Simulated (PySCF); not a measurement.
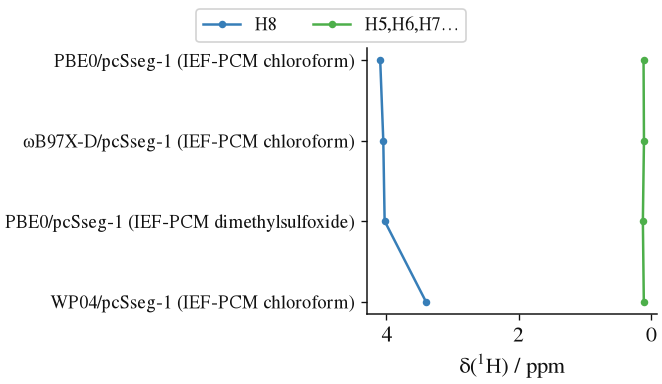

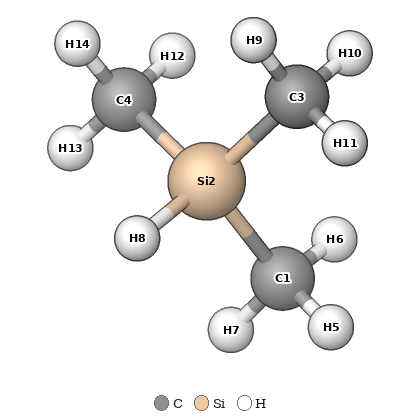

GIAO ¹H shifts of C₃H₁₀Si (trimethylsilane), SMILES C[SiH](C)C at several levels, one geometry, PySCF 2.14.0, at a PBE0-D3(BJ)/def2-SVP geometry (no frequency check); values of one conformer, averaged over methyl-type rotors and exact or near symmetry; each against TMS at the same level.

**Which of the plotted signals depends most on the level, and by how much?**

That of H8: from 3.40 ppm (WP04/pcSseg-1 (IEF-PCM chloroform)) to 4.09 ppm (PBE0/pcSseg-1 (IEF-PCM chloroform)), a spread of 0.69 ppm. The steadiest, H5, H6, H7, H9, H10, H11, H12, H13 and H14, moves by 0.02 ppm.

**Do all levels give the signals in the same order?**

Yes, the order of the signals is the same at every level.

Run times: 4 timed runs behind this (inputs of 14 atoms) needed 23 to 30 s of wall time each, on one thread (processor not recorded). Of these: WP04/pcSseg-1 NMR shielding, 24 s; PBE0/pcSseg-1 NMR shielding (2 runs), 23 to 28 s each. This isn't a like-for-like benchmark.
